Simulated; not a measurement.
**Geometry relaxation, with input and output: Si3O3 (charge +1)**

System: Si3O3, charge +1, multiplicity 2.
Method: UKS PBE0-D4/def2-TZVPP.

Figures and captions count atoms from 1; the log counts them from 0 in places.

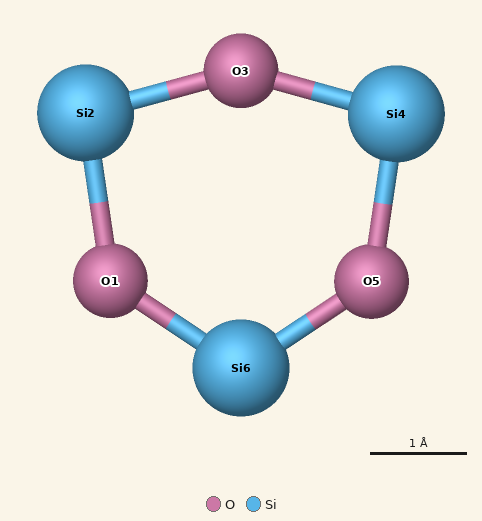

Fig. 1: The starting structure (ball-and-stick view, seen on its broad side; atoms are numbered from 1 in the order of the input).

**Results in brief**

```csv
quantity,value
outcome,converged
total energy,−29757.3112 eV
mean-field energy,−29757.0672 eV
⟨S²⟩,0.755
SCF solution under orbital rotations,stable
largest force (length of the vector) at the end,0.001 eV/Å
hardware,"4 threads of AMD EPYC (Zen 4), 64 GiB of memory available, shared host"
wall time,31 s (CPU time 1.9 min)
peak memory,0.86 GiB
```

**The input**
```yaml
crystal:
  periodic: [false, false, false]
  atoms:
    - { symbol: O, position_ang: [-1.2950675, -0.92212814, 0.01541422] }
    - { symbol: Si, position_ang: [-1.70105548, 0.79454451, 0.23732388] }
    - { symbol: O, position_ang: [-0.11813559, 1.38964645, 0.16047144] }
    - { symbol: Si, position_ang: [1.54009766, 1.09958463, -0.01815527] }
    - { symbol: O, position_ang: [1.42997529, -0.66563381, -0.19938008] }
    - { symbol: Si, position_ang: [0.14412563, -1.69593364, -0.19640419] }
magnetization:
  spin_polarized: true
  initial_magnetization: 1
total_charge: 1
basis:
  gaussian: { orbitals: def2-TZVPP }
hamiltonian:
  xc: pbe0
  dispersion: d4
relax:
  f_tol: 0.002
  max_steps: 150
```

Launched with:
```bash
dft run input.yaml --threads 4 --pin off --max-ram 10240MiB --backend cpu --events-out ev --progress --plain --runs-dir out
```

**The program's output**
```
The last accepted step is kept in [file] (removed where the run ends without a failure and the disk answers)
Engine: dft, x86_64-unknown-linux-gnu
Functional definition: PBE0
  parameter a = 0.25
  parameter kappa = 0.804
  parameter beta = 0.06672455060314922
  exchange = (1 - a)*pbe_x(kappa = kappa, mu = beta*pi^2/3) + a*exact_x
  correlation = pbe_c(beta = beta)
1326 factors; their error is unknown
mean field evaluation 1: about -29727.9273 eV, gradient 9.3e1 eV
mean field evaluation 2: about -29567.3019 eV, gradient 1.9e2 eV
mean field evaluation 4: about -29753.2169 eV, gradient 3.1e1 eV
mean field evaluation 8: about -29756.8167 eV, gradient 1.1e-1 eV
mean field evaluation 16: about -29756.8790 eV, gradient 1.6e-3 eV
mean field -29756.87899740 eV, -1093.5451332173 hartree, gradient 5.4e-5 eV, S^2 0.755948; 4 other end points of the search recorded, 0 dependent functions left out
the calculation of the forces begins
reference -29756.87902857 eV, -1093.5451343629 hartree; 33, 32 occupied and 186, 187 virtual orbitals, 1326 factors
relax step   1: F+E_penalty+E_count = -29757.12022462 eV  Δ(F+E_penalty+E_count) = +0.000e0 eV  max|allowed force component| = 2.355e0 eV/Å  Δτ_max = 0.0000 Å  (67 SCF iters, accepted)
these checks for a lower state are left out or cut short: starts, cluster_reference, orbital_swaps, neighbouring_geometries, increment
1326 factors; their error is unknown
mean field evaluation 32: about -29756.9490 eV, gradient 2.4e-2 eV
mean field -29757.01101572 eV, -1093.5499848012 hartree, gradient 1.8e-5 eV, S^2 0.755572; 0 other end points of the search recorded, 0 dependent functions left out
the calculation of the forces begins
reference -29757.01104677 eV, -1093.5499859421 hartree; 33, 32 occupied and 186, 187 virtual orbitals, 1326 factors
relax step   2: F+E_penalty+E_count = -29757.25353074 eV  Δ(F+E_penalty+E_count) = -1.333e-1 eV  max|allowed force component| = 1.366e0 eV/Å  Δτ_max = 0.0299 Å  (45 SCF iters, accepted)
these checks for a lower state are left out or cut short: starts, cluster_reference, orbital_swaps, neighbouring_geometries, increment
1326 factors; their error is unknown
mean field -29757.06622092 eV, -1093.5520135550 hartree, gradient 1.3e-5 eV, S^2 0.755055; 0 other end points of the search recorded, 0 dependent functions left out
the calculation of the forces begins
reference -29757.06625182 eV, -1093.5520146904 hartree; 33, 32 occupied and 186, 187 virtual orbitals, 1326 factors
relax step   3: F+E_penalty+E_count = -29757.31038211 eV  Δ(F+E_penalty+E_count) = -5.685e-2 eV  max|allowed force component| = 8.931e-2 eV/Å  Δτ_max = 0.0376 Å  (45 SCF iters, accepted)
these checks for a lower state are left out or cut short: starts, cluster_reference, orbital_swaps, neighbouring_geometries, increment
1326 factors; their error is unknown
mean field -29757.06551843 eV, -1093.5519877388 hartree, gradient 1.7e-5 eV, S^2 0.754927; 0 other end points of the search recorded, 0 dependent functions left out
the calculation of the forces begins
reference -29757.06554936 eV, -1093.5519888756 hartree; 33, 32 occupied and 186, 187 virtual orbitals, 1326 factors
relax step   4: F+E_penalty+E_count = -29757.30952191 eV  Δ(F+E_penalty+E_count) = +8.602e-4 eV  max|allowed force component| = 1.522e-1 eV/Å  Δτ_max = 0.0155 Å  (42 SCF iters, rejected (line search))
these checks for a lower state are left out or cut short: starts, cluster_reference, orbital_swaps, neighbouring_geometries, increment
1326 factors; their error is unknown
mean field -29757.06717115 eV, -1093.5520484750 hartree, gradient 8.4e-6 eV, S^2 0.755059; 0 other end points of the search recorded, 0 dependent functions left out
the calculation of the forces begins
reference -29757.06720206 eV, -1093.5520496111 hartree; 33, 32 occupied and 186, 187 virtual orbitals, 1326 factors
relax step   5: F+E_penalty+E_count = -29757.31117972 eV  Δ(F+E_penalty+E_count) = -7.976e-4 eV  max|allowed force component| = 5.770e-3 eV/Å  Δτ_max = 0.0067 Å  (43 SCF iters, accepted)
these checks for a lower state are left out or cut short: starts, cluster_reference, orbital_swaps, neighbouring_geometries, increment
1326 factors; their error is unknown
mean field -29757.06716738 eV, -1093.5520483368 hartree, gradient 1.6e-5 eV, S^2 0.755058; 0 other end points of the search recorded, 0 dependent functions left out
the calculation of the forces begins
reference -29757.06719830 eV, -1093.5520494729 hartree; 33, 32 occupied and 186, 187 virtual orbitals, 1326 factors
relax step   6: F+E_penalty+E_count = -29757.31118128 eV  Δ(F+E_penalty+E_count) = -1.565e-6 eV  max|allowed force component| = 7.073e-4 eV/Å  Δτ_max = 0.0002 Å  (32 SCF iters, accepted)
1326 factors; their error is unknown
mean field evaluation 64: about -29757.0672 eV, gradient 1.6e-5 eV
```

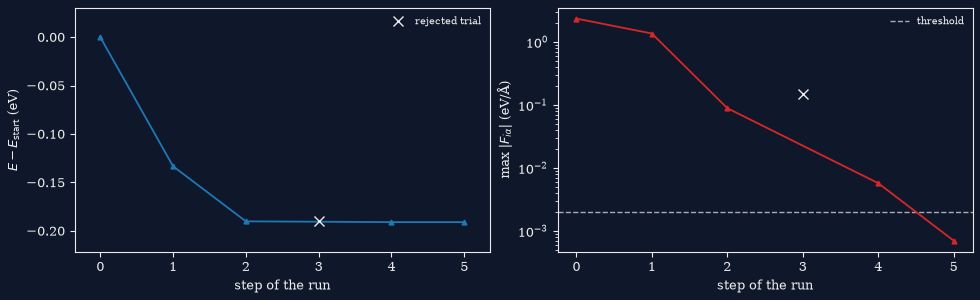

Fig. 2: Progress of the relaxation, step by step (the first geometry is step 0 here and step 1 in the log).

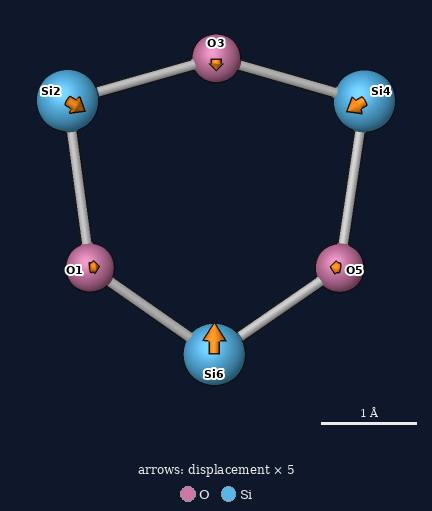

Fig. 3: The starting structure with the displacements as orange arrows, magnified 5 times (ball-and-stick view, seen at a tilt). The two geometries are laid on each other by the best rigid fit. Over 5 geometry steps the energy falls by 0.191 eV. The largest force component goes from 2.4 to 0.00071 eV/Å. The line search rejected the trial step at point 3 (counted from 0) and went back. The largest move after the best rigid fit is that of Si6, 0.070 Å. By element the largest moves are Si 0.070 Å, O 0.028 Å. Among the contacts that change: O1–Si6 1.648 → 1.593 Å, O3–Si4 1.693 → 1.652 Å, O1–Si2 1.778 → 1.749 Å. Among the angles that change: O1–Si6–O5 112.8° → 116.0°, Si4–O5–Si6 132.0° → 130.0°. (Atoms are counted from 1 in the order of the input.)

```
mean field -29757.06716738 eV, -1093.5520483368 hartree, gradient 1.6e-5 eV, S^2 0.755058; 3 other end points of the search recorded, 0 dependent functions left out
the calculation of the forces begins
reference -29757.06719830 eV, -1093.5520494729 hartree; 33, 32 occupied and 186, 187 virtual orbitals, 1326 factors
Total energy: -29757.31121220 eV, -1093.5610168182 hartree
Atom 0 at    -1.272997    -0.917298     0.013980 Å, force    -0.000213     0.000073     0.000028 eV/Å
Atom 1 at    -1.658717     0.775038     0.231351 Å, force    -0.000143    -0.000597    -0.000087 eV/Å
Atom 2 at    -0.115759     1.361835     0.157408 Å, force    -0.000016     0.000262     0.000089 eV/Å
Atom 3 at     1.501679     1.072474    -0.017763 Å, force     0.000234    -0.000563    -0.000117 eV/Å
Atom 4 at     1.407466    -0.665031    -0.197304 Å, force     0.000205     0.000118    -0.000004 eV/Å
Atom 5 at     0.138267    -1.626939    -0.188402 Å, force    -0.000067     0.000707     0.000091 eV/Å
Dipole moment:     0.031952    -0.375933    -0.043503 e Å
```

**Trajectory as extended XYZ (Å, eV, eV/Å), 6 frames, from step=1 to step=6**
```
6
Properties=species:S:1:pos:R:3:forces:R:3 step=1 energy=-29757.12022
O    -1.2951   -0.9221    0.0154    1.1822  -0.3742  -0.1456
Si   -1.7011    0.7945    0.2373    1.4649  -0.3381  -0.1674
O    -0.1181    1.3896    0.1605    0.0382  -0.4471  -0.0511
Si    1.5401    1.0996   -0.0182   -1.3849  -0.6062   0.0572
O     1.4300   -0.6656   -0.1994   -1.1003  -0.5893   0.0343
Si    0.1441   -1.6959   -0.1964   -0.2000   2.3548   0.2725
6
Properties=species:S:1:pos:R:3:forces:R:3 step=2 energy=-29757.25353
O    -1.2853   -0.9201    0.0148    0.7483  -0.2363  -0.0921
Si   -1.6787    0.7842    0.2342    0.7706  -0.1553  -0.0856
O    -0.1175    1.3825    0.1597    0.0262  -0.3050  -0.0349
Si    1.5198    1.0853   -0.0179   -0.7325  -0.2966   0.0329
O     1.4201   -0.6655   -0.1985   -0.6965  -0.3725   0.0217
Si    0.1416   -1.6663   -0.1930   -0.1160   1.3658   0.1581
6
Properties=species:S:1:pos:R:3:forces:R:3 step=3 energy=-29757.31038
O    -1.2687   -0.9165    0.0137   -0.0749  -0.0004   0.0066
Si   -1.6546    0.7727    0.2308   -0.0795   0.0495   0.0123
O    -0.1163    1.3686    0.1581    0.0032  -0.0368  -0.0041
Si    1.4980    1.0694   -0.0177    0.0697   0.0636   0.0006
O     1.4031   -0.6650   -0.1969    0.0738   0.0135  -0.0051
Si    0.1384   -1.6291   -0.1887    0.0076  -0.0893  -0.0103
6
Properties=species:S:1:pos:R:3:forces:R:3 step=4 energy=-29757.30952 accepted=F
O    -1.2734   -0.9203    0.0137   -0.1187   0.1319   0.0248
Si   -1.6607    0.7794    0.2320   -0.0092  -0.1259  -0.0128
O    -0.1150    1.3532    0.1564   -0.0080   0.0924   0.0107
Si    1.5028    1.0772   -0.0174    0.0306  -0.1222  -0.0159
O     1.4084   -0.6679   -0.1977    0.0946   0.1522   0.0080
Si    0.1378   -1.6216   -0.1878    0.0108  -0.1284  -0.0148
6
Properties=species:S:1:pos:R:3:forces:R:3 step=5 energy=-29757.31118
O    -1.2729   -0.9173    0.0140    0.0004  -0.0012  -0.0002
Si   -1.6589    0.7750    0.2314    0.0058   0.0004  -0.0005
O    -0.1158    1.3620    0.1574    0.0002  -0.0019  -0.0001
Si    1.5018    1.0725   -0.0178   -0.0058  -0.0007   0.0004
O     1.4074   -0.6650   -0.1973   -0.0002  -0.0012  -0.0001
Si    0.1383   -1.6271   -0.1884   -0.0004   0.0046   0.0005
6
Properties=species:S:1:pos:R:3:forces:R:3 step=6 energy=-29757.31118
O    -1.2730   -0.9173    0.0140   -0.0002   0.0001   0.0000
Si   -1.6587    0.7750    0.2314   -0.0001  -0.0006  -0.0001
O    -0.1158    1.3618    0.1574    0.0000   0.0003   0.0001
Si    1.5017    1.0725   -0.0178    0.0002  -0.0006  -0.0001
O     1.4075   -0.6650   -0.1973    0.0002   0.0001   0.0000
Si    0.1383   -1.6269   -0.1884   -0.0001   0.0007   0.0001
```
